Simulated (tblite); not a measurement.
**Molecular dynamics, with input and output: C5H7FO3 (part 1 of 3)**

- system: C5H7FO3, SMILES CC[C@@H]1OC(=O)O[C@H]1F
- method: GFN2-xTB Langevin dynamics, gas phase (tblite 0.8.0)

It belongs to a series of runs on one base structure; here: constitutional isomer.

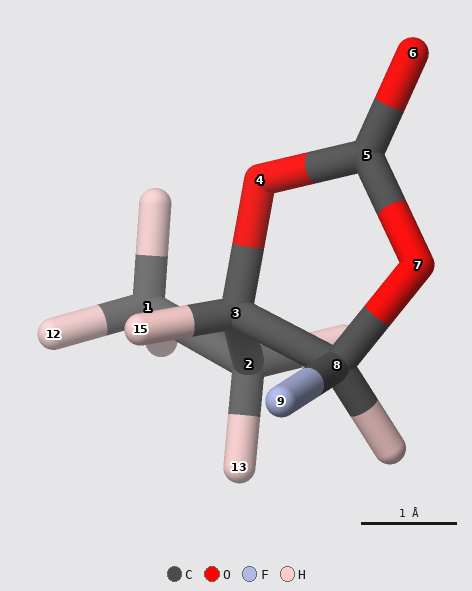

**Figure 1.** The input geometry (stick view, seen at a tilt; atoms are numbered from 1 in the order of the input).

The input
```
{"job": {"kind": "md", "xc": "GFN2-xTB", "basis": "xTB", "temperature": 600, "steps": 2000, "every": 50}, "charge": 0, "multiplicity": 1}
C     -2.061558     0.695610     0.507020
C     -1.062034    -0.152322    -0.269706
C      0.240065    -0.318444     0.511581
O      0.895731     0.930364     0.678923
C      2.040000     0.966608    -0.006940
O      2.759564     1.897448    -0.096636
O      2.256561    -0.233009    -0.627578
C      1.304030    -1.150608    -0.234693
F      1.871153    -2.065967     0.612753
H     -1.627938     1.664953     0.735811
H     -2.962829     0.844954    -0.080527
H     -2.331998     0.207119     1.439565
H     -1.474182    -1.144302    -0.461716
H     -0.838868     0.323170    -1.227287
H      0.051577    -0.740900     1.504344
H      0.933126    -1.715730    -1.097268
```

The first line tells a small driver script what to run in tblite; the rest is the geometry in Å.

Run on 1 CPU thread, shared host.

Launched with:
```bash
OMP_NUM_THREADS=1 python <driver script> task.json out
```

Log
```
t/fs     T/K      E/eV
    0.0   487.9   -850.34696
   25.0   291.6   -849.75924
   50.0   403.3   -849.62669
   75.0   332.4   -849.33995
  100.0   460.3   -849.36710
  125.0   559.1   -849.46332
  150.0   543.8   -849.19397
  175.0   590.3   -849.11198
  200.0   389.8   -848.91828
  225.0   769.8   -849.42826
  250.0   484.9   -848.66740
  275.0   681.0   -849.14182
  300.0   712.9   -848.28009
  325.0   758.4   -848.94742
  350.0   688.9   -848.50714
  375.0   692.9   -848.44634
  400.0   960.6   -848.93350
  425.0   906.2   -848.56161
  450.0   854.4   -848.82055
  475.0   819.5   -848.26420
  500.0   815.6   -848.05983
  525.0   994.0   -848.90930
  550.0  1072.5   -848.92305
  575.0   844.8   -848.90529
  600.0   971.9   -848.82240
  625.0   743.9   -848.88164
  650.0   528.2   -849.09302
  675.0   459.5   -848.80477
  700.0   569.6   -848.83980
  725.0   479.4   -849.03023
  750.0   617.0   -849.43642
  775.0   523.8   -848.88482
  800.0   591.3   -848.95266
  825.0   583.1   -849.17522
  850.0   635.5   -849.39361
  875.0   528.3   -849.35292
  900.0   658.1   -849.47038
  925.0   442.3   -849.16447
  950.0   722.1   -849.50076
  975.0   617.7   -849.62511
 1000.0   399.9   -849.49661
```

Trajectory as extended XYZ (Å, eV, eV/Å), 41 frames, from step=0 to step=40
```
16
Properties=species:S:1:pos:R:3:forces:R:3 step=0 time_fs=0.0 energy=-850.34696 temperature=487.9
C    -2.0616    0.6956    0.5070    0.0007   0.0025   0.0027
C    -1.0620   -0.1523   -0.2697    0.0015   0.0011  -0.0005
C     0.2401   -0.3184    0.5116    0.0060   0.0007   0.0016
O     0.8957    0.9304    0.6789   -0.0007   0.0027  -0.0027
C     2.0400    0.9666   -0.0069   -0.0009   0.0012   0.0014
O     2.7596    1.8974   -0.0966   -0.0063  -0.0037   0.0024
O     2.2566   -0.2330   -0.6276    0.0019   0.0001  -0.0016
C     1.3040   -1.1506   -0.2347    0.0046  -0.0004  -0.0029
F     1.8712   -2.0660    0.6128   -0.0014  -0.0003   0.0018
H    -1.6279    1.6650    0.7358   -0.0018   0.0054   0.0040
H    -2.9628    0.8450   -0.0805    0.0008  -0.0027  -0.0030
H    -2.3320    0.2071    1.4396   -0.0012   0.0003   0.0042
H    -1.4742   -1.1443   -0.4617   -0.0064  -0.0011  -0.0008
H    -0.8389    0.3232   -1.2273    0.0017  -0.0008  -0.0063
H     0.0516   -0.7409    1.5043   -0.0001  -0.0015   0.0016
H     0.9331   -1.7157   -1.0973    0.0015  -0.0036  -0.0021
16
Properties=species:S:1:pos:R:3:forces:R:3 step=1 time_fs=25.0 energy=-849.75924 temperature=291.6
C    -2.0929    0.7502    0.4777   -1.3600  -0.5056  -2.4257
C    -1.0557   -0.0834   -0.2395    0.0522  -1.8048   1.1776
C     0.1899   -0.2869    0.6397    1.1475  -1.3109  -0.0990
O     0.9309    0.9265    0.6896   -1.2093   0.5930   1.6821
C     2.0234    0.9230   -0.0412    0.0140  -0.4087   0.0644
O     2.8290    1.7736   -0.1096    0.2455   0.5898  -0.1231
O     2.0772   -0.2470   -0.7084    0.3831  -0.4071  -1.1898
C     1.2077   -1.1478   -0.1707    1.0900  -0.7279   0.6122
F     2.0616   -2.0119    0.5780   -1.2062   0.5383   0.1153
H    -1.6932    1.7402    0.5218   -0.3273   0.6220   0.2493
H    -3.0362    0.6620   -0.1849    1.2583   0.6907   1.0989
H    -2.3480    0.3525    1.4239   -0.0377  -0.2335   0.8667
H    -1.4456   -1.0809   -0.5311    0.0034   0.2929   0.4794
H    -0.7166    0.3278   -1.1529    0.2208   0.9100  -0.8996
H     0.0559   -0.8182    1.6527   -0.0668   1.2654  -1.1672
H     0.7761   -1.8187   -0.8975   -0.2075  -0.1034  -0.4414
16
Properties=species:S:1:pos:R:3:forces:R:3 step=2 time_fs=50.0 energy=-849.62669 temperature=403.3
C    -2.0327    0.9178    0.5135    0.9277   1.0372  -0.0098
C    -1.1037   -0.0894   -0.1941    1.1654   0.0162   0.9002
C     0.2073   -0.3801    0.5736    0.6482  -0.2627   1.6143
O     0.9711    0.8216    0.8249   -0.2258  -0.2712  -0.5690
C     1.9791    0.8962   -0.0116    0.8227  -0.2601  -0.8652
O     2.8504    1.6916   -0.0367   -0.4375  -0.0317  -0.0497
O     1.9428   -0.2184   -0.9450    0.2517   0.9657   1.5452
C     1.2539   -1.1605   -0.2740   -0.0710  -0.9567   0.9662
F     2.0767   -1.9328    0.6199   -0.2424   1.0484  -0.3040
H    -1.5165    1.9149    0.3547   -1.0843  -0.8733   0.0894
H    -3.0242    0.8559    0.0787    0.1263   0.3525  -0.3141
H    -2.2071    0.8700    1.6090    0.6239  -0.6718  -0.6868
H    -1.5127   -1.0670   -0.3470   -0.7238  -0.4467  -0.0698
H    -0.7450    0.2828   -1.1692   -0.5509   0.1386   0.2562
H     0.1284   -0.8314    1.6393   -0.3673   0.3838  -1.6804
H     0.9593   -1.9718   -0.9047   -0.8628  -0.1680  -0.8227
16
Properties=species:S:1:pos:R:3:forces:R:3 step=3 time_fs=75.0 energy=-849.33995 temperature=332.4
C    -1.8203    1.0852    0.5767    0.1932  -1.6570  -0.4236
C    -1.1249   -0.1095   -0.1992   -0.7136  -0.3780   1.2658
C     0.1813   -0.4735    0.4969    0.1026   1.7232  -1.5433
O     1.0393    0.6444    0.8868   -0.7829  -0.1696  -0.7844
C     2.0124    0.8215   -0.0033   -0.1971  -0.6270  -0.0155
O     2.8169    1.6815    0.0588   -0.0254  -0.1961  -0.5184
O     1.9435   -0.2088   -0.9557   -0.1827   0.4216   0.0235
C     1.1667   -1.2418   -0.3811    0.7859   2.2335   0.7054
F     1.9620   -1.7266    0.5676    1.6956  -2.0291   1.1098
H    -1.1808    1.9253    0.4982    0.2099   0.9292  -0.4125
H    -2.8041    1.1967    0.1689   -0.2885   0.5262  -0.5000
H    -1.9913    0.9624    1.6492    0.4038  -0.7145  -0.1563
H    -1.7266   -1.0943   -0.0268    0.6010   1.7407  -0.9317
H    -0.8977    0.1337   -1.2768   -0.7124  -0.2274   1.1386
H     0.0153   -0.9139    1.4171   -0.5069  -1.3351   1.7313
H     0.9558   -2.0313   -1.0617   -0.5824  -0.2407  -0.6887
16
Properties=species:S:1:pos:R:3:forces:R:3 step=4 time_fs=100.0 energy=-849.36710 temperature=460.3
C    -1.5992    1.2388    0.5234   -1.5732  -1.4493  -0.1510
C    -1.0981    0.0137   -0.2952   -0.7083  -0.3722   2.7587
C     0.1119   -0.5311    0.4909    0.7614   0.7047  -1.4468
O     0.8758    0.5486    0.9405    2.6828   2.0087  -0.9316
C     1.9452    0.7868    0.0353   -0.2679   1.1065   1.4605
O     2.7914    1.6179    0.0970   -1.0779  -0.2247   0.4884
O     1.8950   -0.1193   -0.9346   -0.3899  -1.3124   0.1776
C     1.1813   -1.1617   -0.3910    0.9213  -2.2147  -0.0897
F     2.0499   -1.8773    0.5760   -0.9512   0.8070  -1.5783
H    -0.8333    1.9590    0.6616    0.1742   0.6988  -0.0746
H    -2.5366    1.5895    0.0862    0.5032   0.5203  -0.4053
H    -1.9695    0.8822    1.4971    0.6289   0.0174  -0.0411
H    -1.9108   -0.7308   -0.2349    0.4578   0.1844  -0.6293
H    -0.7636    0.2646   -1.2613   -0.0233   0.2820  -1.1499
H    -0.0108   -1.0511    1.3966   -0.9810  -1.2168   0.8088
H     0.9816   -1.9045   -1.2037   -0.1570   0.4602   0.8035
16
Properties=species:S:1:pos:R:3:forces:R:3 step=5 time_fs=125.0 energy=-849.46332 temperature=559.1
C    -1.5405    1.3690    0.3910   -1.0020   0.5542  -0.8329
C    -1.0175    0.1752   -0.3352    2.1083   0.1079   0.4875
C     0.1227   -0.4890    0.4855   -0.9587   0.9633   2.8825
O     0.9123    0.6107    0.9918    1.2593  -0.5296  -1.2654
C     1.9497    0.7538    0.1241    0.1856   1.2920   0.6945
O     2.7404    1.6487    0.2072   -0.8239  -1.3913  -0.5687
O     1.8905   -0.2434   -0.8428    0.8628   0.9770   0.1351
C     1.1374   -1.2493   -0.3192   -1.4770  -1.2987  -1.5649
F     1.9913   -2.0501    0.4165   -0.9396  -0.0548  -0.3748
H    -0.7082    2.0298    0.4677    0.1987   0.6856   0.8017
H    -2.2994    1.8900   -0.2045    0.1151  -0.1843  -0.1069
H    -2.0306    1.0913    1.2910    0.0406  -0.0013   0.9971
H    -1.7369   -0.5195   -0.5742   -1.6143  -1.5664  -0.5594
H    -0.5283    0.5616   -1.2065    0.1536  -0.0256  -0.9650
H    -0.2274   -0.9165    1.4749    0.0634  -0.2373  -1.2737
H     0.5203   -1.8457   -1.1622    1.8279   0.7093   1.5131
16
Properties=species:S:1:pos:R:3:forces:R:3 step=6 time_fs=150.0 energy=-849.19397 temperature=543.8
C    -1.5786    1.5339    0.1821    0.3683   2.4306  -1.5858
C    -0.9028    0.2793   -0.3309    0.5219  -0.3565  -1.0292
C     0.1459   -0.4498    0.5526   -1.2900   1.9778   2.6609
O     1.0299    0.5415    1.1495    0.7460  -0.0805  -2.1611
C     1.9737    0.7477    0.1655   -1.2161  -1.4260   1.4229
O     2.7334    1.6166    0.1066    1.3541   2.0176   0.0088
O     1.9645   -0.2787   -0.7195    0.5988   0.3697  -0.6581
C     1.1172   -1.2478   -0.3030   -2.9005  -0.5284  -1.7007
F     1.7823   -2.1817    0.3656    0.2374  -0.9781   0.2464
H    -0.8765    2.4664    0.1628   -0.7719  -1.8141   0.7341
H    -2.3259    1.9237   -0.6295    0.7418  -1.2011   1.6314
H    -2.0248    1.3380    1.1556   -0.0210   0.4798  -0.3110
H    -1.6646   -0.4614   -0.4813   -0.5988  -0.4907  -0.1994
H    -0.4648    0.4745   -1.3378   -0.0652   0.0322   0.6120
H    -0.3849   -0.7468    1.5233    0.7201  -0.7654  -1.5105
H     0.4969   -1.6849   -1.2472    1.5752   0.3329   1.8392
16
Properties=species:S:1:pos:R:3:forces:R:3 step=7 time_fs=175.0 energy=-849.11198 temperature=590.3
C    -1.5667    1.6413    0.0083    0.4330  -0.7147   1.2926
C    -0.8798    0.3115   -0.2816    0.4132  -0.7943  -2.8998
C     0.0932   -0.4220    0.6794    1.7453   2.5905  -0.9255
O     1.1271    0.5090    1.1462    0.7317   0.8329  -0.8534
C     2.1017    0.6914    0.1755   -0.1811   2.3033   0.4184
O     2.8074    1.6694    0.0406   -1.4757  -2.4566   0.7140
O     2.0075   -0.3069   -0.7205   -0.3892  -1.1156   0.6951
C     1.0422   -1.2313   -0.2737   -1.1805  -0.0822   0.1986
F     1.5555   -2.2784    0.4139    0.5246  -0.0608  -0.2850
H    -0.9010    2.4630    0.0184    1.3252   0.6241   0.1798
H    -2.2047    1.9088   -0.8017   -1.0369  -0.3552  -0.1703
H    -1.9936    1.6341    1.0169   -0.5416  -0.0881  -0.4991
H    -1.6546   -0.5016   -0.5718    1.0298   1.3033   0.3740
H    -0.2239    0.5469   -1.2978   -1.5030  -0.7227   2.1410
H    -0.3149   -0.7077    1.6435   -0.1332  -0.9156  -0.4569
H     0.4956   -1.5906   -1.1548    0.2385  -0.3483   0.0765
16
Properties=species:S:1:pos:R:3:forces:R:3 step=8 time_fs=200.0 energy=-848.91828 temperature=389.8
C    -1.5717    1.6630   -0.0140   -1.8962  -3.6637   2.1269
C    -0.9021    0.3510   -0.3237    0.0314  -2.2480  -1.3005
C     0.2233   -0.2142    0.5658   -2.1063  -1.8455   1.3074
O     1.1774    0.6109    1.1184   -0.5956   0.8186  -0.8833
C     2.0857    0.7324    0.1728    0.7364  -1.7603   0.6729
O     2.8556    1.6037    0.1244    1.0746   0.6720  -0.9763
O     2.0863   -0.4864   -0.5935    2.0028   2.4606  -0.8381
C     1.0097   -1.1995   -0.3125    0.6382   0.0794   2.9630
F     1.3829   -2.3509    0.3943   -0.1067   0.3275   0.0668
H    -0.9625    2.3980    0.2223    3.4931   3.3429   0.7620
H    -2.1667    1.9642   -0.7919   -1.5769   0.4663  -1.7897
H    -2.1719    1.5607    0.9249   -0.0019  -0.2129  -0.7592
H    -1.6634   -0.5663   -0.3392    1.1453   1.9835  -0.1261
H    -0.4025    0.3416   -1.3490   -0.9500   0.5580   0.8053
H    -0.1594   -0.7951    1.4001   -0.5944  -0.0178   0.4236
H     0.4693   -1.5616   -1.0971   -1.2937  -0.9605  -2.4546
16
Properties=species:S:1:pos:R:3:forces:R:3 step=9 time_fs=225.0 energy=-849.42826 temperature=769.8
C    -1.4711    1.7017    0.0857   -1.8237   0.8619  -1.3115
C    -1.0070    0.3238   -0.3684   -0.9160  -0.7496   1.1607
C     0.0696   -0.2555    0.5317    1.6944  -1.6049   0.3613
O     0.9678    0.7650    0.8858    1.4368   1.1157   0.5470
C     2.1825    0.7051    0.2811   -0.8012  -0.5247  -1.7616
O     3.0274    1.5177    0.1166   -0.6742  -0.1722   1.1391
O     2.2104   -0.4657   -0.4954   -0.5839  -0.0310   1.3144
C     1.0585   -1.1890   -0.2631    0.2519  -0.8393   0.2234
F     1.2956   -2.4191    0.4058    0.1302   1.2886   0.1359
H    -0.6864    2.4695    0.0956   -0.1415  -0.4812  -0.4826
H    -2.3496    2.0397   -0.6295    1.7939  -0.4876   1.2861
H    -1.8684    1.7393    1.0828   -0.3021  -0.4456   0.4021
H    -1.8159   -0.4222   -0.6143    0.5707   0.8324   0.7381
H    -0.4353    0.4141   -1.2232    0.6842   0.7109  -2.4623
H    -0.1536   -0.8671    1.4267   -0.6016   0.6373  -0.0853
H     0.7230   -1.5700   -1.1945   -0.7179  -0.1106  -1.2047
16
Properties=species:S:1:pos:R:3:forces:R:3 step=10 time_fs=250.0 energy=-848.66740 temperature=484.9
C    -1.2972    1.6087    0.2344   -2.9855   2.8408  -2.5681
C    -1.0444    0.2242   -0.3940    0.7012   1.6744   0.0484
C     0.1701   -0.2403    0.3939   -2.9667  -1.5309   1.5030
O     0.8879    0.9376    0.6930    1.0802  -2.0249  -0.4595
C     2.0823    0.7333    0.1751    2.3521   0.0765   0.4513
O     3.0298    1.4484    0.3313   -0.8951  -0.4228  -0.5099
O     2.2226   -0.4888   -0.4692   -1.0345  -0.2762  -0.4677
C     1.0284   -1.2933   -0.3328    0.3332   2.6226  -0.7776
F     1.3032   -2.3096    0.4651    0.1339  -1.0490   0.2827
H    -0.5763    2.4924   -0.0709   -1.4419  -1.9985   0.4472
H    -2.4411    1.9813   -0.1656    2.8968  -0.7874   0.9954
H    -1.3764    1.5829    1.3095    0.1128  -0.1828  -0.0078
H    -1.9346   -0.3254   -0.3775   -1.1433  -1.2284   1.0534
H    -0.8590    0.1834   -1.4609    0.6350   0.8918  -0.3948
H    -0.2286   -0.7480    1.3610    0.7600   0.8850  -0.9526
H     0.4873   -1.6652   -1.3057    1.4616   0.5099   1.3566
16
Properties=species:S:1:pos:R:3:forces:R:3 step=11 time_fs=275.0 energy=-849.14182 temperature=681.0
C    -1.5195    1.6546    0.2136    1.3891   0.3947  -0.5757
C    -1.1881    0.2478   -0.3285    1.2466  -0.9761  -0.5582
C     0.1387   -0.2620    0.4327   -2.6079  -0.0473   0.2886
O     0.9907    0.8214    0.5995   -1.6329   1.2195   2.0712
C     2.2230    0.6387    0.2197   -0.6108  -0.4142  -1.2779
O     3.0517    1.4439    0.3760    1.7230   0.8007   0.2573
O     2.2741   -0.4603   -0.5438   -1.2366  -1.7912   0.2161
C     1.0058   -1.2255   -0.2981    1.8746   0.6853  -3.8691
F     1.3340   -2.2358    0.4665    0.1571  -1.4469   0.3637
H    -0.6740    2.3055   -0.1718   -1.0688  -0.4469   0.5854
H    -2.4544    2.0888   -0.1440    0.1378  -0.4275   0.0349
H    -1.4776    1.7011    1.3275   -0.1462  -0.2948  -0.9949
H    -1.9899   -0.4860   -0.3088   -0.2135  -0.0103   1.1313
H    -0.9484    0.1012   -1.4326    0.0625   1.3731   0.9367
H    -0.1591   -0.7840    1.4220    0.4177   1.0532  -1.0050
H     0.6813   -1.5634   -1.4138    0.5083   0.3286   2.3956
16
Properties=species:S:1:pos:R:3:forces:R:3 step=12 time_fs=300.0 energy=-848.28009 temperature=712.9
C    -1.7378    1.5651    0.0367    0.5934  -1.9732   0.3468
C    -1.1363    0.2724   -0.3336   -1.7133  -4.7587  -1.1355
C     0.1498   -0.1654    0.3812   -0.4840   0.0685  -1.3108
O     1.0073    0.9393    0.7193   -2.8235  -0.2289   0.6683
C     2.1416    0.7370    0.2572    4.4061  -1.8971  -1.8794
O     3.1878    1.2807    0.3007   -0.1458   1.5745   0.7065
O     2.2338   -0.4922   -0.4793    0.2718   0.9236  -0.1910
C     1.1090   -1.1662   -0.3600   -0.7933  -1.9769  -0.5155
F     1.3618   -2.2583    0.5789   -0.6303   0.9144  -1.0755
H    -0.9604    2.1632   -0.0240    4.2460   3.6561   0.0174
H    -2.2930    1.8936   -0.7213   -3.1518   0.9898  -2.7621
H    -2.1294    1.7500    0.9695   -1.2432  -0.5565   2.0076
H    -1.8996   -0.5930   -0.1024    1.0257   1.1800   0.1158
H    -1.0758    0.0292   -1.4393    0.4176   1.2778   0.8139
H    -0.2077   -0.6714    1.2296    0.0565  -0.4233   1.7402
H     0.8638   -1.7256   -1.4176   -0.0316   1.2298   2.4533
```

The tblite run behind this (16 atoms in its input) took 45 s of wall time on one thread (processor not recorded).
